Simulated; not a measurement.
Run report: MnSO, single-point calculation

MnSO (slab, 3 atoms in the cell), computed with DFT PBE+D3(BJ), scalar-relativistic, plane waves, PAW, spin-polarised.

It belongs to a series of runs on one base structure; here: clean surface. Figures and captions count atoms from 1; the log counts them from 0 in places.

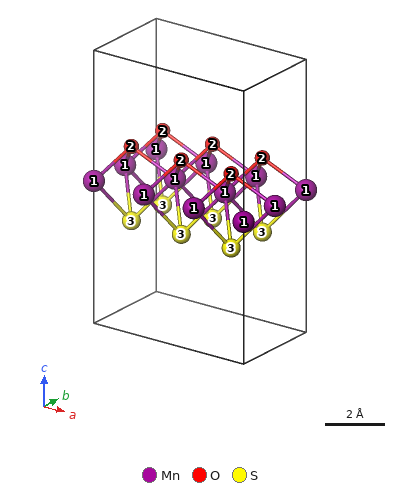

*The input geometry (ball-and-stick view of the 3 × 2 repeat of the cell, with the vacuum cut short, seen slightly off an axis; atoms are numbered from 1 in the order of the input). An atom can appear more than once, as a periodic image.*

Near neighbours in the periodic cell (some may lie outside the picture): Mn has 3 O at 1.91 Å and 3 S at 2.29 Å; O has 3 Mn at 1.91 Å; S has 3 Mn at 2.29 Å.

Input:
```yaml
crystal:
  lattice:
    - [2.8172653509, 0.0, 0.0]
    - [-1.4086326755, 2.4398233631, 0.0]
    - [0.0, 0.0, 19.6120980675]
  atoms:
    - { symbol: Mn, position: [0.0, 0.0, 0.5154838217], spin: 1.26 }
    - { symbol: O, position: [0.3333333333, 0.6666666667, 0.5665576724] }
    - { symbol: S, position: [0.3333333333, 0.6666666667, 0.4332428054] }
basis:
  ecutwfc: 420.0
  fft_grid_basis: typed
kpoints:
  mp_grid: { grid: [36, 36, 1] }
hamiltonian:
  xc: pbe
  dispersion: d3bj
  pseudopotentials: { kind: paw }
scf:
  occupations: { method: gaussian, width: 0.05 }
output:
  forces: true
  eigenvalues: true
  populations: true
  band_densities:
    - { e_range: [-2.0, -1.0] }
    - { e_range: [-1.0, -0.5] }
    - { e_range: [-0.5, -0.25] }
    - { e_range: [-0.25, 0.0] }
    - { e_range: [0.0, 0.25] }
    - { e_range: [0.25, 0.5] }
    - { e_range: [0.5, 1.0] }
    - { e_range: [1.0, 1.5] }
  band_residual_tolerance: 1.0e-05
  write_potential: true
  elf: true
  write_density: true
  volumetric_format: npy
efield:
  axis: 3
  dipole_correction: true
  ramp_width: 0.04
magnetization:
  spin_polarized: true
checkpoint:
  read: start.run
  write: ck
  compress: false
  write_wavefunctions: false
  write_every: 100000
```

Run on 1 thread of Arm Neoverse N1, 98 GiB of memory available, shared host.

Launched with:
```bash
dft run input.yaml --threads 1 --pin off --max-ram 2211MiB --backend cpu --events-out ev --progress --plain --runs-dir out
```

Output:
```
Warning: checkpoint.read: spin seed differs: saved 5d5aa02cfe41…, current 3e3813644577…; the loaded state replaces the seed-built initial guess (but the starting_ns of a DFT+U solve that opens without the state's occupation matrices), so the run may converge into the producing seed's basin, or, where the symmetry group that follows from this deck's starting moments and starting_ns does not hold the saved magnetisation, lose that magnetisation at its first build. Where atoms have moved since the state was saved, this difference can also decide whether moments are moved with them. A self-consistent run of this deck without the state starts from its starting moments and, under a DFT+U term, its starting_ns
Engine: dft, aarch64-unknown-linux-gnu
Pseudopotentials: kind: paw
Pseudopotential: Mn, paw, valence charge 15, recommended cutoff 420 eV (normal), Mn.paw
Pseudopotential: O, paw, valence charge 6, recommended cutoff 420 eV (normal), O.paw
Pseudopotential: S, paw, valence charge 6, recommended cutoff 420 eV (normal), S.paw
Functional definition: PBE
  parameter kappa = 0.804
  parameter beta = 0.06672455060314922
  exchange = pbe_x(kappa = kappa, mu = beta*pi^2/3)
  correlation = pbe_c(beta = beta)
Crystal: 3 atoms, lattice volume = 134.806 Å³
Basis set: ecut = 420 eV, 2657 PW (Γ), exchange–correlation on 40×40×270 points (8 copies of the dense FFT grid, shifted against one another)
Bands: 19, of which v1, the nominal top of the filled ones, is band 14 counted from 1 (13 counted from 0)
Symmetry: 6 space group operations
k-points: 127 of 1296 (time reversal used)
Non-local potential: Mn, projectors of the file, l = 0: 3, l = 1: 2, l = 2: 3, l = 3: 1
Non-local potential: O, projectors of the file, l = 0: 2, l = 1: 2, l = 2: 1
Non-local potential: S, projectors of the file, l = 0: 2, l = 1: 2, l = 2: 2
PAW form: soft (Blöchl's): semilocal exchange-correlation on the pseudo side does not see the compensation charge
PAW one-centre angular grid: Mn, 590 points (default); XC on 64 Gauss nodes
PAW one-centre angular grid: O, 110 points (default); XC on 64 Gauss nodes
PAW one-centre angular grid: S, 110 points (default); XC on 64 Gauss nodes
Initial density: read from a saved state, or passed on in memory by an earlier SCF of this step, an earlier step, the calling program or the single point that the run made first
Stability of the state it starts from, as read at its close in the collinear treatment: not read negative (Ritz values of 1 − χ₀K, real part plus size of imaginary part, from 0.68 to 0.73, by its mixing steps under the symmetry group of the SCF that read it); its run was given moments
Starting moments: Σ|m| = 1.26 μB on 1 of 3 sites; this step starts from the density that it was given
Initial wavefunctions: pseudopotential atomic-orbital guess
Functional: x = pbe(κ = 0.804, μ = 0.2195149727645171), c = pbe(β = 0.06672455060314922)
iter 1 solved again at ethr=1.77e-6 eV; its pass at ethr=3.10e-3 eV (dr2=4.78e-4 eV) is discarded
SCF iter   1: F=—  HF=-5368.667730 eV  |F-HF|=—  |Δ(HF+E_count)|=         —  Δρ=7.76e-4 (↑7.76e-4 ↓5.28e-4)  dr2=1.62e-4  dr2_m=4.68e-4  M=1.206 μB ∫|m|=1.426 μB  β_m=1.20  ethr=1.77e-6  p=-0.073 e·Å  D=-9.82e-2 V/Å  ΔV_dip=1.93 eV  dr2_dipole=3.47e-7  V_vac-E_F(+/−)=6.73/4.81 eV  ⟨swp⟩=3.9  Hψ=48467  notcnv=0
efield: sawtooth ramp at fractional position 0.9800 (handed on by an earlier solve), width 0.0400; the density the first Hamiltonian is built on has a dipole p = -0.073 e·Å; the dipole correction subtracts the counter field D = -9.82e-2 V/Å, which shifts the + side's vacuum level by +1.93 eV against the − side's; the planar-averaged density in the ramp window peaks in size at 2.7e-6 e/Å³
preconditioner: auto → LDOS  [metal: Δε(μ)=0.001 eV  Ē_g=9.840 eV  σ=0.050 eV  W_gap=0.01  n_scr=12 (ndim 8)  ℏωp=13.9 eV  f_vac=0.705  D(μ)=2.33/eV (n_scr^D=10)]
spin=Collinear: LDOS preconditioning applied to the charge; magnetization (m = ρ↑ − ρ↓) channel mixes plain (no charge-response kernel on spin).
SCF iter   2: F=—  HF=-5368.667678 eV  |F-HF|=—  |Δ(HF+E_count)|=   5.17e-5  Δρ=1.81e-4 (↑1.81e-4 ↓1.76e-4)  dr2=9.89e-5  dr2_m=5.00e-7  M=1.203 μB ∫|m|=1.423 μB  β_m=0.33  ethr=6.00e-7  p=-0.073 e·Å  D=-9.83e-2 V/Å  ΔV_dip=1.93 eV  dr2_dipole=2.24e-7  V_vac-E_F(+/−)=6.74/4.81 eV  ⟨swp⟩=2.2  Hψ=7488  notcnv=0
density mixer auto → msr1: a metal under ldos (density of states about μ 1.39 of a free-electron gas's, 12 screened modes)
SCF iter   3: F=—  HF=-5368.667737 eV  |F-HF|=—  |Δ(HF+E_count)|=   5.85e-5  Δρ=1.18e-4 (↑1.06e-4 ↓1.18e-4)  dr2=4.67e-5  dr2_m=1.42e-6  M=1.202 μB ∫|m|=1.421 μB  β_m=0.66  ethr=3.66e-7  p=-0.073 e·Å  D=-9.85e-2 V/Å  ΔV_dip=1.93 eV  dr2_dipole=8.40e-9  V_vac-E_F(+/−)=6.74/4.81 eV  ⟨swp⟩=1.0  Hψ=4826  notcnv=0
SCF iter   4: F=—  HF=-5368.667845 eV  |F-HF|=—  |Δ(HF+E_count)|=   1.08e-4  Δρ=7.17e-5 (↑5.37e-5 ↓7.17e-5)  dr2=1.43e-6  dr2_m=4.20e-6  M=1.199 μB ∫|m|=1.416 μB  β_m=0.71  ethr=1.73e-7  p=-0.073 e·Å  D=-9.86e-2 V/Å  ΔV_dip=1.93 eV  dr2_dipole=2.30e-8  V_vac-E_F(+/−)=6.74/4.81 eV  ⟨swp⟩=2.0  Hψ=8236  notcnv=0
SCF iter   5: F=—  HF=-5368.667852 eV  |F-HF|=—  |Δ(HF+E_count)|=   7.00e-6  Δρ=2.70e-5 (↑2.70e-5 ↓2.45e-5)  dr2=1.20e-7  dr2_m=7.62e-7  M=1.198 μB ∫|m|=1.414 μB  β_m=0.86  ethr=5.29e-9  p=-0.073 e·Å  D=-9.86e-2 V/Å  ΔV_dip=1.93 eV  dr2_dipole=5.20e-9  V_vac-E_F(+/−)=6.74/4.81 eV  ⟨swp⟩=2.9  Hψ=9669  notcnv=0
SCF iter   6: F=—  HF=-5368.667852 eV  |F-HF|=—  |Δ(HF+E_count)|=   6.03e-7  Δρ=1.23e-5 (↑1.05e-5 ↓1.23e-5)  dr2=4.81e-7  dr2_m=4.56e-8  M=1.198 μB ∫|m|=1.413 μB  β_m=0.89  ethr=3.70e-10  p=-0.073 e·Å  D=-9.86e-2 V/Å  ΔV_dip=1.93 eV  dr2_dipole=8.86e-9  V_vac-E_F(+/−)=6.74/4.80 eV  ⟨swp⟩=20.1  Hψ=48109  notcnv=0
SCF iter   7: F=—  HF=-5368.667852 eV  |F-HF|=—  |Δ(HF+E_count)|=   3.50e-8  Δρ=4.86e-6 (↑4.86e-6 ↓2.70e-6)  dr2=5.61e-8  dr2_m=7.23e-9  M=1.198 μB ∫|m|=1.413 μB  β_m=0.79  ethr=3.70e-10  p=-0.073 e·Å  D=-9.86e-2 V/Å  ΔV_dip=1.93 eV  dr2_dipole=3.44e-9  V_vac-E_F(+/−)=6.74/4.80 eV  ⟨swp⟩=14.0  Hψ=44211  notcnv=0
SCF iter   8: F=-5368.667852 eV  HF=-5368.667852 eV  |F-HF|=3.26e-8  |Δ(HF+E_count)|=   5.53e-8  Δρ=1.37e-6 (↑1.01e-6 ↓1.37e-6)  dr2=6.15e-9  dr2_m=5.16e-10  M=1.198 μB ∫|m|=1.413 μB  ethr=2.08e-10  p=-0.073 e·Å  D=-9.86e-2 V/Å  ΔV_dip=1.93 eV  dr2_dipole=1.06e-10  V_vac-E_F(+/−)=6.74/4.80 eV  ⟨swp⟩=17.2  Hψ=42004  notcnv=0
SCF 1 converged in 8 iterations: F = -5368.667852 eV  dr2 = 6.15e-9
  greatest PAW one-centre occupation: 1.000 electrons in one spin orbital (limit 2), on the Mn atom at site 0 (counted from 0), in its partial waves of l = 0
solved again in the potential of the output density, not every published eigenvalue holds within its bar: in spin ↑, 45 eigenvalues moved, the lowest at band 18; the one that moved furthest (k=67, band 18), published at 5.511 eV, moved by -0.0065 eV, against a bar of 0.0010 eV; in spin ↓, 49 eigenvalues moved, the lowest at band 18; the one that moved furthest (k=79, band 18), published at 5.818 eV, moved by -0.0071 eV, against a bar of 0.0010 eV (bands and k-points counted from 0; bands.shift_under_output_density.table_levels in the report). At each k-point, in each spin channel, the i-th published eigenvalue, in ascending order, is compared with the i-th on the output side: "moved" is said of an eigenvalue by its index, where the two differ by more than its bar. The level there was still moving when the self-consistency loop ended, or the two rows pair different levels: a move about equal to the distance to the next published one (band + 1 or band - 1 at that k-point) is a sign that the rows do. An eigenvalue that was not read stands at or over a band that did not come within the tolerance in that solve, or its shift or its bar came out as no number: whether it is settled is not known. No published value changes. The table publishes no pair of band edges (a metal's, for one, or one whose gap the smearing's tails bridge, one under two Fermi levels, one with no empty band)
WARN: The output density's exchange-correlation potential varies sharply where the density is thin. Do not read a vacuum level from v_tot or v_xc, or from such a field of the output density. On a cell that repeats whose density bears no net charge and no dipole along the vacuum's axis use v_es (v_loc + v_h of the components); under efield.dipole_correction with no amplitude use v_es + v_field, which holds any external_charges[].barrier, or the levels of the report's work_function block, which leave it out; under a non-zero efield.amplitude the vacuum is tilted and has no level; on a cell that repeats and bears such a dipole with no correction it is tilted too, and efield.dipole_correction with no amplitude gives each side of its ramp a level where efield: is served; in a cell that repeats whose density bears a net charge (total_charge, or a fill off its count) it is curved and has none; of a slab under crystal.periodic whose density bears no net charge use v_es, which has a level on each side, short of where the two are joined; of another it falls or rises all the way out and has none; of a slab beside external_charges read slab_vacuum_level instead, which it has where they leave it neutral. The grid or the basis barely resolves most such structure, and the values can differ between equally converged runs; as a rule a tighter scf.convergence.dr2_threshold does not remove it. Where the density itself ripples (under the LDA too) a higher basis.ecutwfc lessens it. The files hold the spikes' plane waves up to the density's cutoff. Files: v_tot_of_output_density and the like, and their columns of v_z.tsv (output.write_potential); v_xc_of_output_density and the like, and their columns of v_comp_z.tsv (output.write_potential_components). Measured: with its Gaussian average of σ = 0.25 Å subtracted twice, the exchange-correlation potential is over 0.1 eV at 359 of the grid points where the equally averaged density (valence and model cores) is under 1e-3 e/Å³, and 0.360 eV at the most among them, at an averaged density of 4.8e-7 e/Å³. The input density's (outcome.potential() and, of a run that writes arrays, v_tot and v_xc) is over 0.1 eV, so measured, at 205 points of its own thin density, 0.382 eV at the most. See output.write_potential in the manual, Limitations
NSCF: frozen V_eff on 1 k-points
efield: sawtooth ramp at fractional position 0.9800 (kept from the solve that this one continues, or follows in the run), width 0.0400; the density the first Hamiltonian is built on has a dipole p = -0.073 e·Å; the dipole correction subtracts the counter field D = -9.86e-2 V/Å, which shifts the + side's vacuum level by +1.93 eV against the − side's; the planar-averaged density in the ramp window peaks in size at 2.8e-6 e/Å³
SCF converged after 8 iterations
Magnetization: 1.1983 μB (14.0992 up, 12.9008 down)
Absolute magnetization: 1.4145 μB (∫|ρ↑−ρ↓|, with the PAW one-centre terms)
Spin contamination: 0.0428 ħ² per cell (⟨S²⟩ above its minimum at these occupations)
Per-site moments (μB) at R_I (Å): [(1.1195554933297727, 0.7879716252407851), (-0.030481590128251676, 0.7879716252407851), (-0.035256132505202264, 0.9449013396027913)]
Free energy (F): -5368.667852 eV
Harris-Foulkes:  -5368.667852 eV  (|F-HF|=3.26e-8)
Internal energy: -5368.664958 eV  (E = F + TS)
E sigma→0 (E₀):  -5368.666405 eV
Entropy (-TS):   -0.002895 eV (-0.965 meV/atom)
Fermi energy:    -1.182160 eV
Dipole field:    D = -0.098666 V/Å  (p = -0.073505 e·Å, saw-weighted, corrected)
Work function:   Φ+ = 6.7393 eV   Φ− = 4.8044 eV
Levels:          The Fermi level and band energies are counted from a zero that moves with the ramp; work functions are not
--- Per-component energies (eV) ---
  E_band       = -608.059322
  E_kinetic    = 587.567245
  E_local      = -23853.075659  (includes V_loc(G=0)·N_el)
  E_nonlocal   = 314.678845
  E_hartree    = 11501.869142
  E_xc         = -285.375214
  E_vxc        = -328.285592  (∫ρ·V_xc dr)
  E_paw        = -2054.541269  (= ΣΔE_a)
  E_vpaw       = -333.138055  (= ΣTr[D̂ρ^β])
  E_aug_tail   = 0.002357  (compensation charges beyond the density's cutoff)
  E_efield     = 0.003626  (sawtooth field / dipole correction)
  E_vefield    = 0.454367  (∫n·V_field dr)
  E_ewald      = 8420.735605
  E_disp       = -0.529636  (pairwise vdW)
  E_smearing   = -0.002895  (= −TS)
  E_closure    = 0.000000  (closes the sum)
  Σ components = -5368.667852   (vs F -5368.667852, Δ=0.00e0)
--- Forces (eV/Å), atoms counted from 1 ---
  atom   1  Mn     0.00000000    -0.00000000    -0.02764616
  atom   2  O      0.00000000     0.00000000     0.01685154
  atom   3  S     -0.00000000     0.00000000     0.01083414
  max |Σ_I F_I| component: 3.95e-5 eV/Å
--- Band table (eV; the first three rows and the last of 254) ---
  k-point 0 ↑: bands = ["-81.9284", "-50.8004", "-50.5293", "-50.5293", "-20.7235", "-17.0738", "-8.2142", "-6.1016", "-6.1016", "-5.0948", "-3.4789", "-3.4789", "-1.7979", "-0.0957", "-0.0957", "1.2355", "1.2355", "2.9132", "4.2750"]
  k-point 1 ↑: bands = ["-81.9282", "-50.8001", "-50.5307", "-50.5297", "-20.7171", "-17.0603", "-8.2023", "-6.1233", "-6.0968", "-5.0813", "-3.4917", "-3.4871", "-1.8061", "-0.1079", "-0.0937", "1.1621", "1.2194", "2.9336", "4.2974"]
  k-point 2 ↑: bands = ["-81.9277", "-50.7994", "-50.5349", "-50.5306", "-20.6981", "-17.0198", "-8.1671", "-6.1846", "-6.0828", "-5.0445", "-3.5310", "-3.5106", "-1.8321", "-0.1422", "-0.0895", "0.9566", "1.1737", "2.9941", "4.3637"]
  k-point 126 ↓: bands = ["-80.4876", "-49.3621", "-49.3367", "-49.2560", "-19.8388", "-13.6487", "-7.6438", "-7.2904", "-6.9830", "-5.9250", "-5.6443", "-3.7677", "-2.0689", "-0.6314", "0.1719", "0.5794", "1.1198", "5.9680", "6.2635"]
--- Löwdin populations: 3 sites ---
  site symbol       q [e]    m [muB]
     0     Mn     14.1825     1.2454
     1      O      6.5167    -0.0302
     2      S      6.0869    -0.0134
  spilling = 0.007924 (of n_electrons = 27.000000)
--- Band densities, each state counted as filled ---
  window                                       electrons  max residual (eV)  cut levels
  e_range: [-2, -1]                  0.954475 + 0.388117             7.1e-9           0
  e_range: [-1, -0.5]                0.442901 + 0.772377             7.6e-9           0
  e_range: [-0.5, -0.25]             0.284722 + 0.074074             6.3e-9           0
  e_range: [-0.25, 0]                0.407407 + 0.060185             7.7e-9           0
  e_range: [0, 0.25]                 0.342593 + 0.046296             4.2e-6           0
  e_range: [0.25, 0.5]               0.185185 + 0.041667             3.4e-6           0
  e_range: [0.5, 1]                  0.581790 + 1.150463             3.6e-6           0
  e_range: [1, 1.5]                  0.767747 + 0.635802             3.5e-6           0
```

File band_densities.tsv:
```
# window	n_electrons_up	n_electrons_dn	max_residual_ev	n_cut_levels
# fermi_ev = -1.182160
# range_zeros_ev = -1.182160 -1.182160
# range_zeros_ev: from where a range's energies are measured, in spin up and in spin down where the run solves two channels
e_range_-2_-1	0.954475	0.388117	7.086e-9	0
e_range_-1_-0.5	0.442901	0.772377	7.567e-9	0
e_range_-0.5_-0.25	0.284722	0.074074	6.253e-9	0
e_range_-0.25_0	0.407407	0.060185	7.681e-9	0
e_range_0_0.25	0.342593	0.046296	4.188e-6	0
e_range_0.25_0.5	0.185185	0.041667	3.442e-6	0
e_range_0.5_1	0.581790	1.150463	3.567e-6	0
e_range_1_1.5	0.767747	0.635802	3.453e-6	0
```

File populations.tsv:
```
# site	symbol	l	j	q_up	q_dn
# orbitals = lowdin
# n_electrons = 27.000000
# spilling = 0.007924
0	Mn	0_3S	-	0.999297	0.999342
0	Mn	0_4S	-	0.217808	0.209584
0	Mn	1_3P	-	2.997919	2.997945
0	Mn	2_3D	-	3.498918	2.261703
1	O	0_2S	-	0.918245	0.914312
1	O	1_2P	-	2.324987	2.359139
2	S	0_3S	-	0.929604	0.921080
2	S	1_3P	-	2.107144	2.129027
```

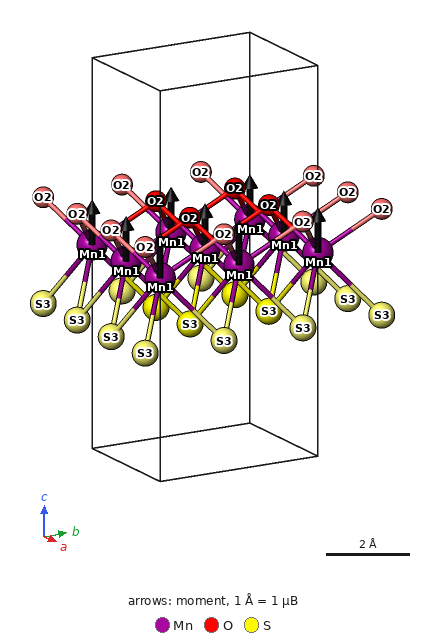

*Magnetic moments of the sites as black arrows (ball-and-stick view of the 2 × 2 repeat of the cell, with the vacuum cut short, seen slightly off an axis; neighbours outside the cell are drawn fainter; atoms are numbered from 1 in the order of the input); small moments hardly show. The run is collinear, so the axis drawn is arbitrary.*

Site moments: Mn1 (1.12 μB). They are counted near the atoms and needn't add up to the moment of the cell.

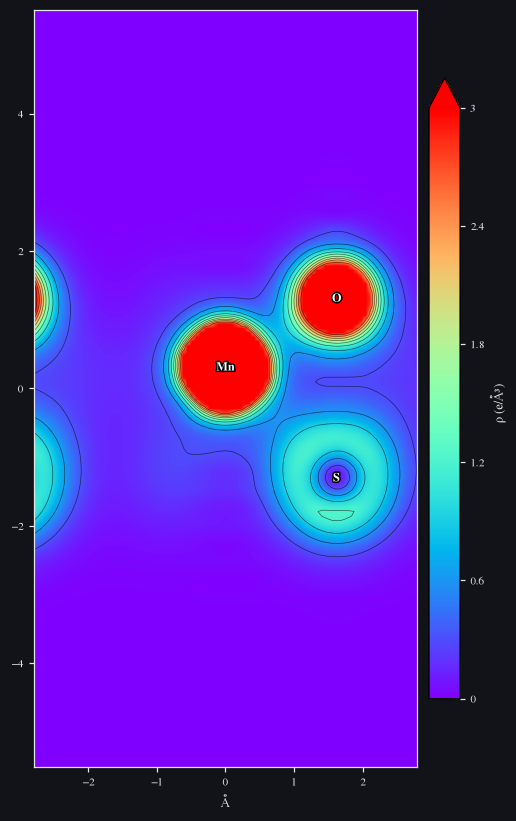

*Valence charge density (pseudo) on the (110) plane of the calculation cell, a cut from vacuum to vacuum.*

The section cuts through Mn, O and S sites. Mn–O (1.91 Å): ρ is about 0.8 e/Å³ halfway. Mn–S (2.29 Å): ρ is about 0.6 e/Å³ halfway. The density dies away to nearly zero in the vacuum. Core electrons are frozen (PAW), so the fields are smoothed inside the atomic spheres.

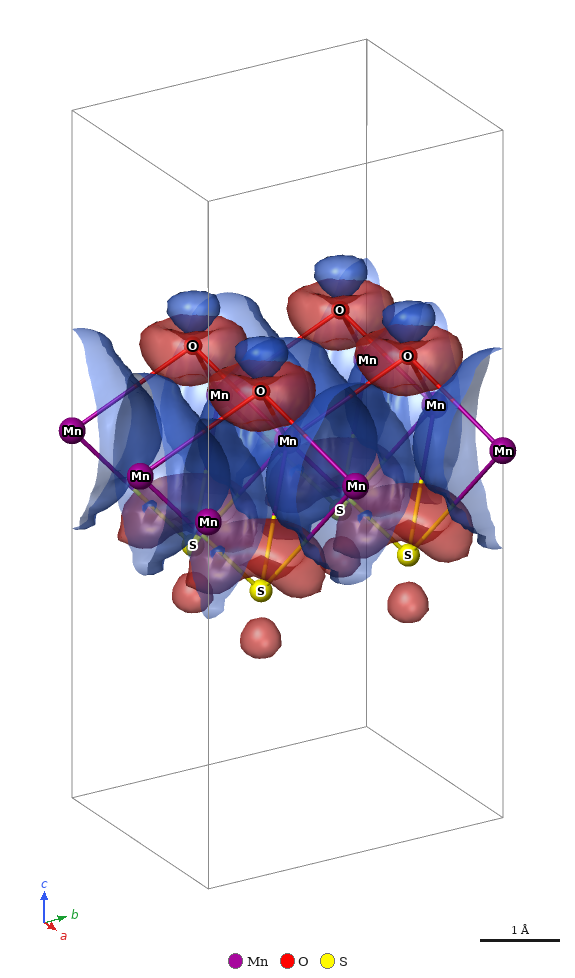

*Isosurfaces of the spin density (up minus down) at +0.015 (blue) and −0.015 e/Å³ (red), seen slightly off an axis. Sticks mark near contacts.*

The spin density sits on Mn: +1.1 μB in one cell of 3 atoms: a single local moment. The cell of the calculation (3 atoms) carries 1.2 μB net.

Results in brief:

```tsv
quantity	value
outcome	converged
electrons treated	27
free energy	−5368.6679 eV
work function, top face	6.74 eV
work function, bottom face	4.80 eV
Fermi energy	−1.182 eV
gap on the k-point mesh	none (metallic)
net moment of the cell	1.20 μB
integrated absolute moment	1.41 μB
work function (upper face)	6.74 eV
largest force (length of the vector)	0.028 eV/Å
wall time	4.5 min
peak memory	0.75 GiB
```

Notes on the run: the state was not tested for a lower one; the exchange-correlation potential is rough where the density is thin.
